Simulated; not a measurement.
# Electronic density of states of liquid furan at 340 K

Liquid furan at 340 K. The cell, 162 atoms, is a snapshot of molecular dynamics with a classical force field. Calculated with the PBE functional (a plane-wave cutoff of 420 eV and the Γ point alone). The curves show what each element contributes.

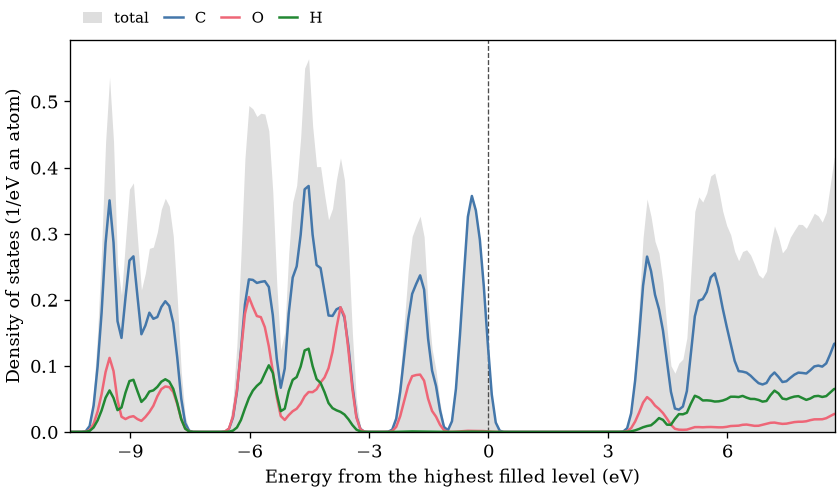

The gap between the highest filled and the lowest empty level is 3.7 eV. Only the Γ point was run; other k-points may narrow this a little. The uppermost 1.5 eV of filled states are almost all C p. In the first eV above the gap, C p has the largest share (about 70 %). Above the gap the curves fall short of the total, since atomic orbitals describe the empty states only in part. PBE as a rule gives too small a gap. Another cell of the same composition would give somewhat different levels, above all at the edges of the gap, where single levels can stand apart from the rest.

Cost of the run (SCF and DOS, PBE+D4, H4C4O, 162 atoms, k-mesh 1×1×1, cutoff 420 eV): 17 s of wall time on 8 threads of Arm Neoverse V2, shared host.
